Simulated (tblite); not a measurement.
## C₃H₁₀S₂Si: geometry relaxation (part 1 of 4)

- system: C₃H₁₀S₂Si
- method: GFN2-xTB geometry optimisation, gas phase (tblite 0.8.0)

It belongs to a series of runs on one base structure; here: H on C replaced by CH3.

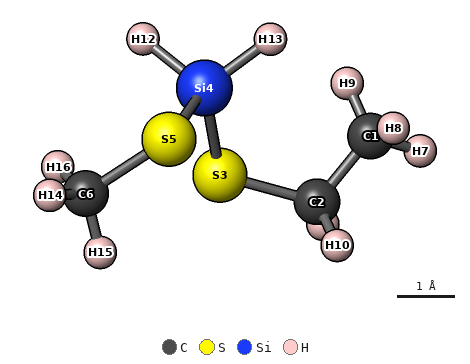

**Figure 1.** The input geometry (ball-and-stick view, seen at a tilt; atoms are numbered from 1 in the order of the input).

### Key numbers

| quantity | value |
| --- | --- |
| outcome | converged |
| total energy | −538.4438 eV |
| hardware | 1 CPU thread, shared host |
| wall time | 2.1 s |
| peak memory | 0.18 GiB |

### Input
```
{"job": {"kind": "relax", "xc": "GFN2-xTB", "basis": "xTB"}, "charge": 0, "multiplicity": 1}
C     -2.643900    -0.238500     0.366300
C     -1.838100     0.722300    -0.477000
S     -0.203300     0.080600    -0.911600
Si     0.692200    -1.118500     0.578700
S      2.148200     0.104800     1.602000
C      3.239800     0.706900     0.262900
H     -3.724800    -0.009200     0.152900
H     -2.508700    -0.072000     1.450900
H     -2.485700    -1.294200     0.098100
H     -1.797400     1.691000     0.077000
H     -2.419200     0.878300    -1.410600
H      1.409900    -2.228200    -0.078600
H     -0.258900    -1.735300     1.520000
H      4.233400     0.858900     0.726000
H      2.890000     1.684900    -0.148700
H      3.258900    -0.022800    -0.552400
```

The first line tells a small driver script what to run in tblite; the rest is the geometry in Å.

Launched with:
```bash
OMP_NUM_THREADS=1 python <driver script> task.json out
```

### Log
```
step      E/eV     max force
  0    -537.95119    1.552
  1    -538.07162    0.655
  2    -538.11972    0.530
  3    -538.13809    0.470
  4    -538.16843    0.446
  5    -538.18652    0.388
  6    -538.20101    0.277
  7    -538.21085    0.313
  8    -538.22067    0.265
  9    -538.23010    0.274
 10    -538.23840    0.226
 11    -538.24525    0.231
 12    -538.25179    0.231
 13    -538.25769    0.197
 14    -538.26186    0.141
 15    -538.26418    0.110
 16    -538.26554    0.093
 17    -538.26657    0.086
 18    -538.26749    0.083
 19    -538.26846    0.084
 20    -538.26975    0.103
 21    -538.27172    0.141
 22    -538.27467    0.179
 23    -538.27844    0.195
 24    -538.28239    0.202
 25    -538.28637    0.159
 26    -538.28972    0.165
 27    -538.29245    0.127
 28    -538.29496    0.119
 29    -538.29713    0.136
 30    -538.29910    0.119
 31    -538.30086    0.123
 32    -538.30269    0.126
 33    -538.30436    0.092
 34    -538.30635    0.113
 35    -538.30749    0.134
 36    -538.31037    0.147
 37    -538.31304    0.133
 38    -538.31554    0.101
 39    -538.31733    0.109
 40    -538.31927    0.145
 41    -538.32234    0.194
 42    -538.32553    0.344
 43    -538.33268    0.243
 44    -538.34148    0.207
 45    -538.34712    0.227
 46    -538.35158    0.241
 47    -538.35522    0.315
 48    -538.35761    0.314
 49    -538.36370    0.164
 50    -538.36670    0.127
 51    -538.37589    0.251
 52    -538.37949    0.223
 53    -538.38534    0.135
 54    -538.38797    0.124
 55    -538.38961    0.104
 56    -538.39089    0.184
 57    -538.39259    0.129
 58    -538.39483    0.075
 59    -538.39600    0.074
 60    -538.39730    0.097
 61    -538.39857    0.092
 62    -538.39975    0.059
 63    -538.40049    0.071
 64    -538.40114    0.069
 65    -538.40188    0.080
 66    -538.40275    0.071
 67    -538.40354    0.071
 68    -538.40415    0.063
 69    -538.40470    0.060
 70    -538.40532    0.058
 71    -538.40599    0.053
 72    -538.40674    0.053
 73    -538.40750    0.068
 74    -538.40826    0.068
 75    -538.40891    0.054
 76    -538.40941    0.050
 77    -538.40976    0.052
 78    -538.41006    0.049
 79    -538.41040    0.039
 80    -538.41076    0.042
 81    -538.41116    0.047
 82    -538.41159    0.056
 83    -538.41213    0.064
 84    -538.41285    0.062
 85    -538.41366    0.067
 86    -538.41437    0.059
 87    -538.41497    0.058
 88    -538.41572    0.066
 89    -538.41698    0.088
 90    -538.41900    0.135
 91    -538.42057    0.145
 92    -538.42102    0.191
 93    -538.42416    0.100
 94    -538.42529    0.071
 95    -538.42675    0.076
 96    -538.42769    0.065
 97    -538.42838    0.061
 98    -538.42853    0.058
 99    -538.42889    0.043
100    -538.42914    0.046
101    -538.42978    0.055
102    -538.43017    0.051
103    -538.43055    0.046
104    -538.43080    0.038
105    -538.43106    0.035
106    -538.43136    0.032
107    -538.43167    0.034
108    -538.43190    0.033
109    -538.43208    0.044
110    -538.43225    0.042
111    -538.43255    0.040
112    -538.43319    0.044
113    -538.43377    0.051
114    -538.43423    0.049
115    -538.43458    0.043
116    -538.43489    0.034
117    -538.43518    0.029
118    -538.43534    0.020
119    -538.43542    0.019
120    -538.43547    0.022
121    -538.43554    0.022
122    -538.43565    0.032
123    -538.43580    0.027
124    -538.43596    0.032
125    -538.43613    0.027
126    -538.43629    0.029
127    -538.43643    0.032
128    -538.43653    0.022
129    -538.43664    0.022
130    -538.43673    0.020
131    -538.43678    0.019
132    -538.43685    0.017
133    -538.43694    0.020
134    -538.43707    0.028
135    -538.43719    0.030
136    -538.43732    0.032
137    -538.43744    0.025
138    -538.43752    0.021
139    -538.43758    0.016
140    -538.43763    0.029
141    -538.43771    0.021
142    -538.43788    0.024
143    -538.43814    0.031
144    -538.43847    0.039
145    -538.43890    0.053
146    -538.43934    0.058
147    -538.43979    0.052
148    -538.44025    0.060
149    -538.44069    0.063
150    -538.44100    0.043
151    -538.44116    0.027
152    -538.44123    0.025
153    -538.44129    0.018
154    -538.44135    0.019
155    -538.44140    0.020
156    -538.44147    0.026
157    -538.44155    0.029
158    -538.44167    0.028
159    -538.44205    0.045
160    -538.44243    0.057
161    -538.44306    0.052
162    -538.44339    0.060
163    -538.44367    0.022
164    -538.44374    0.011
165    -538.44377    0.009
```

### Trajectory as extended XYZ (Å, eV, eV/Å), 51 of the 166 frames kept, from step=0 to step=165
```
16
Properties=species:S:1:pos:R:3:forces:R:3 step=0 energy=-537.95119
C    -2.6439   -0.2385    0.3663   -1.5130  -0.0710   0.3390
C    -1.8381    0.7223   -0.4770   -0.9800   0.4380   0.4990
S    -0.2033    0.0806   -0.9116    0.1070   0.4270  -1.0880
Si    0.6922   -1.1185    0.5787    0.1370  -0.6690   0.6600
S     2.1482    0.1048    1.6020   -0.0020  -0.0350   0.1280
C     3.2398    0.7069    0.2629    0.1050   0.6090  -0.3240
H    -3.7248   -0.0092    0.1529    0.8010  -0.3240   0.3330
H    -2.5087   -0.0720    1.4509    0.1880  -0.3160  -0.5800
H    -2.4857   -1.2942    0.0981    0.0580   0.4700   0.1760
H    -1.7974    1.6910    0.0770    0.3920  -0.5500  -0.5920
H    -2.4192    0.8783   -1.4106    0.8580   0.0010   0.2430
H     1.4099   -2.2282   -0.0786   -0.1660   0.4240  -0.0330
H    -0.2589   -1.7353    1.5200    0.3310   0.4380  -0.1650
H     4.2334    0.8589    0.7260   -0.5860  -0.2330  -0.3740
H     2.8900    1.6849   -0.1487    0.0930  -0.7780   0.4610
H     3.2589   -0.0228   -0.5524    0.1780   0.1690   0.3170
16
Properties=species:S:1:pos:R:3:forces:R:3 step=3 energy=-538.13809
C    -2.6842   -0.2409    0.3767    0.0330   0.0290  -0.0200
C    -1.8730    0.7206   -0.4564    0.2030  -0.1510  -0.0580
S    -0.2035    0.0960   -0.9529   -0.0890  -0.0680  -0.0040
Si    0.6993   -1.1320    0.5947    0.0080   0.3290  -0.2230
S     2.1497    0.1036    1.6072    0.0150  -0.0270   0.0600
C     3.2377    0.7155    0.2566   -0.1740  -0.1780   0.1500
H    -3.7192   -0.0224    0.1679   -0.4390  -0.0860   0.1450
H    -2.4996   -0.0892    1.4327    0.0770  -0.1430   0.1590
H    -2.4846   -1.2730    0.1062   -0.0140  -0.0530  -0.0020
H    -1.7745    1.6761    0.0544    0.2360   0.0260  -0.0520
H    -2.3793    0.8814   -1.4065    0.1960   0.0540  -0.1350
H     1.4040   -2.2086   -0.0841    0.0190   0.1080  -0.1480
H    -0.2479   -1.7131    1.5195   -0.0010   0.2220   0.1350
H     4.2125    0.8485    0.7100    0.0590  -0.0500  -0.0270
H     2.8860    1.6624   -0.1308   -0.2030   0.0770   0.0610
H     3.2690   -0.0161   -0.5391    0.0760  -0.0910  -0.0430
16
Properties=species:S:1:pos:R:3:forces:R:3 step=7 energy=-538.21085
C    -2.7086   -0.2395    0.3816    0.1280  -0.0460  -0.0330
C    -1.8634    0.7054   -0.4585   -0.0930   0.0330  -0.0050
S    -0.2148    0.0823   -0.9824    0.0140  -0.1390  -0.0880
Si    0.6986   -1.0866    0.5691    0.0380  -0.0950   0.0980
S     2.1507    0.0929    1.6285    0.0130  -0.0590   0.0020
C     3.2158    0.6971    0.2703    0.0890   0.0120  -0.0280
H    -3.7748   -0.0500    0.2138    0.3000   0.0210   0.0870
H    -2.4837   -0.1268    1.4433   -0.0550   0.0340  -0.1060
H    -2.4940   -1.2714    0.1078   -0.1240  -0.0140  -0.0690
H    -1.7115    1.6654    0.0325    0.0340  -0.0320   0.0790
H    -2.3213    0.8922   -1.4286   -0.1440  -0.0030   0.0030
H     1.4010   -2.1655   -0.1190   -0.0370   0.1540  -0.0620
H    -0.2310   -1.6405    1.5379    0.0570   0.2130  -0.0210
H     4.2049    0.8338    0.6964   -0.0170   0.0530   0.0590
H     2.8424    1.6489   -0.1019   -0.0590  -0.1190   0.0360
H     3.2822   -0.0289   -0.5347   -0.1430  -0.0120   0.0470
16
Properties=species:S:1:pos:R:3:forces:R:3 step=10 energy=-538.23840
C    -2.6950   -0.2452    0.3770    0.0460  -0.0380   0.0050
C    -1.8589    0.7060   -0.4689   -0.0230  -0.1300   0.0550
S    -0.2210    0.0483   -1.0021   -0.1120   0.0340  -0.1930
Si    0.7025   -1.0711    0.5657    0.1000   0.0130   0.0350
S     2.1548    0.0784    1.6403    0.1250   0.0220  -0.0090
C     3.2169    0.6882    0.2759   -0.0850  -0.0590   0.0970
H    -3.7578   -0.0556    0.2466   -0.0060   0.1580  -0.1110
H    -2.4829   -0.1367    1.4389    0.1640  -0.0020  -0.0400
H    -2.5175   -1.2815    0.0935    0.0360   0.0280  -0.0540
H    -1.6798    1.6552    0.0386   -0.0350  -0.0860  -0.0270
H    -2.3258    0.8966   -1.4377   -0.0730   0.0280   0.1490
H     1.3970   -2.1253   -0.1481    0.0470  -0.0240  -0.0810
H    -0.2184   -1.5736    1.5477   -0.1330   0.0260   0.1520
H     4.2038    0.8377    0.7028   -0.0360   0.0340  -0.0290
H     2.8112    1.6278   -0.0855    0.0160  -0.0140  -0.0210
H     3.2634   -0.0403   -0.5285   -0.0300   0.0110   0.0700
16
Properties=species:S:1:pos:R:3:forces:R:3 step=13 energy=-538.25769
C    -2.6838   -0.2544    0.3745   -0.1020   0.0150   0.0150
C    -1.8563    0.6923   -0.4715    0.1160   0.0030  -0.0550
S    -0.2382    0.0230   -1.0402    0.0310  -0.0810   0.0900
Si    0.7121   -1.0587    0.5674   -0.1670   0.0440  -0.0850
S     2.1725    0.0684    1.6531   -0.0560  -0.0470   0.1350
C     3.2090    0.6779    0.2896   -0.0030   0.0680  -0.0370
H    -3.7419   -0.0371    0.2564   -0.0710   0.1070  -0.0790
H    -2.4571   -0.1459    1.4306    0.1740  -0.0800   0.0470
H    -2.5303   -1.2872    0.0744    0.0540  -0.0390  -0.0180
H    -1.6605    1.6342    0.0406   -0.0100  -0.0390   0.0120
H    -2.3420    0.9038   -1.4240   -0.0780   0.0200   0.0480
H     1.4001   -2.0969   -0.1808    0.0200  -0.0240   0.0250
H    -0.2234   -1.5157    1.5723    0.0220   0.0310  -0.0310
H     4.1978    0.8456    0.7031    0.0120   0.0100  -0.0500
H     2.7897    1.6088   -0.0756    0.0070   0.0630  -0.0320
H     3.2448   -0.0491   -0.5139    0.0530  -0.0510   0.0170
16
Properties=species:S:1:pos:R:3:forces:R:3 step=16 energy=-538.26554
C    -2.6846   -0.2570    0.3744    0.0370   0.0060  -0.0160
C    -1.8496    0.6852   -0.4747   -0.0500   0.0180   0.0160
S    -0.2432    0.0076   -1.0496   -0.0030  -0.0140  -0.0040
Si    0.7048   -1.0522    0.5627    0.0170  -0.0220   0.0180
S     2.1742    0.0607    1.6660   -0.0560  -0.0110  -0.0650
C     3.2044    0.6785    0.2933   -0.0110   0.0060   0.0030
H    -3.7407   -0.0187    0.2522    0.0490   0.0160   0.0370
H    -2.4311   -0.1578    1.4285    0.0230  -0.0770  -0.0470
H    -2.5312   -1.2901    0.0659   -0.0420   0.0300   0.0040
H    -1.6541    1.6228    0.0428    0.0430   0.0040   0.0240
H    -2.3557    0.9084   -1.4133   -0.0010   0.0020  -0.0180
H     1.4023   -2.0880   -0.1887   -0.0300   0.0220   0.0840
H    -0.2251   -1.4928    1.5792    0.0050  -0.0030  -0.0420
H     4.1962    0.8503    0.6980   -0.0020   0.0140  -0.0200
H     2.7829    1.6080   -0.0756   -0.0070   0.0130  -0.0080
H     3.2429   -0.0561   -0.5050    0.0290  -0.0040   0.0340
16
Properties=species:S:1:pos:R:3:forces:R:3 step=20 energy=-538.26975
C    -2.6787   -0.2577    0.3711   -0.0160  -0.0160   0.0130
C    -1.8500    0.6860   -0.4761    0.0680   0.0020  -0.0150
S    -0.2498   -0.0046   -1.0581   -0.0100   0.0120  -0.0330
Si    0.7008   -1.0483    0.5615   -0.0520   0.0300  -0.0240
S     2.1656    0.0579    1.6616    0.0350   0.0840   0.0480
C     3.1994    0.6804    0.2958    0.0210   0.0070  -0.0240
H    -3.7308   -0.0038    0.2631   -0.0210   0.0100   0.0690
H    -2.4084   -0.1836    1.4204    0.0190  -0.0020   0.0440
H    -2.5431   -1.2889    0.0565   -0.0290  -0.0350  -0.0890
H    -1.6385    1.6164    0.0490    0.0020   0.0040  -0.0120
H    -2.3621    0.9129   -1.4112    0.0300   0.0280   0.0110
H     1.3994   -2.0821   -0.1766    0.0300  -0.0900  -0.0010
H    -0.2283   -1.4793    1.5768   -0.0510  -0.0390   0.0240
H     4.1933    0.8572    0.6926   -0.0150   0.0260   0.0500
H     2.7756    1.6078   -0.0771   -0.0060  -0.0230  -0.0220
H     3.2480   -0.0618   -0.4934   -0.0040   0.0010  -0.0370
16
Properties=species:S:1:pos:R:3:forces:R:3 step=23 energy=-538.27844
C    -2.6643   -0.2634    0.3662   -0.0860  -0.0330   0.0440
C    -1.8402    0.6885   -0.4783    0.0210  -0.0570   0.0300
S    -0.2678   -0.0227   -1.0881    0.1720  -0.0880   0.0260
Si    0.6840   -1.0375    0.5575   -0.0310  -0.0700  -0.0190
S     2.1505    0.0798    1.6525   -0.0860   0.0160   0.1600
C     3.1930    0.6864    0.2954    0.0580   0.0280  -0.0680
H    -3.7097    0.0334    0.3107   -0.0210  -0.0070   0.0800
H    -2.3530   -0.2475    1.4083    0.0090   0.0510  -0.0140
H    -2.5823   -1.2893    0.0101   -0.0130   0.0610  -0.1080
H    -1.6028    1.6060    0.0608   -0.0520  -0.0200  -0.0420
H    -2.3647    0.9314   -1.4038    0.0320   0.0580   0.0660
H     1.3981   -2.0986   -0.1359   -0.0390   0.0070   0.0010
H    -0.2534   -1.4719    1.5734    0.0520   0.0260  -0.0580
H     4.1814    0.8823    0.6941    0.0130   0.0360   0.1010
H     2.7611    1.6031   -0.0910   -0.0010  -0.0010  -0.0960
H     3.2627   -0.0709   -0.4758   -0.0270  -0.0040  -0.1040
16
Properties=species:S:1:pos:R:3:forces:R:3 step=26 energy=-538.28972
C    -2.6583   -0.2708    0.3651    0.0220   0.0480  -0.0330
C    -1.8279    0.6849   -0.4756   -0.0120  -0.0540   0.0190
S    -0.2647   -0.0430   -1.1088    0.0200  -0.0330   0.0870
Si    0.6692   -1.0380    0.5545    0.1440  -0.0410   0.0690
S     2.1250    0.1101    1.6530   -0.0560  -0.0220  -0.1150
C     3.1933    0.6946    0.2876   -0.0770  -0.0230   0.0650
H    -3.6936    0.0634    0.3698   -0.0150   0.0040   0.0180
H    -2.3068   -0.3000    1.3955    0.0000  -0.0100  -0.0780
H    -2.6228   -1.2797   -0.0476   -0.0250   0.1010   0.0060
H    -1.5784    1.5974    0.0668   -0.0100  -0.0600   0.0110
H    -2.3575    0.9550   -1.3906    0.0250  -0.0120   0.0410
H     1.3921   -2.1230   -0.0911   -0.0300   0.0340  -0.0350
H    -0.2746   -1.4759    1.5609    0.0380   0.0400  -0.0220
H     4.1698    0.9105    0.7110   -0.0660  -0.0080   0.0050
H     2.7523    1.5987   -0.1200    0.0410  -0.0170  -0.0750
H     3.2754   -0.0754   -0.4745   -0.0010   0.0530   0.0390
16
Properties=species:S:1:pos:R:3:forces:R:3 step=30 energy=-538.29910
C    -2.6524   -0.2713    0.3589   -0.0290   0.0010  -0.0070
C    -1.8135    0.6757   -0.4732    0.0090   0.0430   0.0140
S    -0.2653   -0.0766   -1.1164   -0.0300   0.0000   0.0230
Si    0.6744   -1.0410    0.5590   -0.0570  -0.0490  -0.0460
S     2.0942    0.1357    1.6409    0.0300   0.0650   0.0920
C     3.1774    0.7011    0.2898    0.0090   0.0440  -0.0600
H    -3.6734    0.0989    0.4332    0.0190   0.0340  -0.0280
H    -2.2536   -0.3625    1.3657   -0.0190  -0.0270   0.0020
H    -2.6734   -1.2550   -0.1050   -0.0510  -0.0200   0.0160
H    -1.5453    1.5735    0.0798    0.0390   0.0200   0.0610
H    -2.3482    0.9752   -1.3734    0.0320  -0.0320  -0.0590
H     1.3852   -2.1379   -0.0637    0.0570  -0.0570  -0.0870
H    -0.2876   -1.4571    1.5516    0.0190  -0.0080   0.0660
H     4.1422    0.9372    0.7266   -0.0250   0.0020   0.0220
H     2.7447    1.5887   -0.1589   -0.0120   0.0410  -0.0260
H     3.2870   -0.0757   -0.4588    0.0090  -0.0560   0.0170
```

Hardware used: one thread of Arm Neoverse N1. The machine was shared with other jobs.
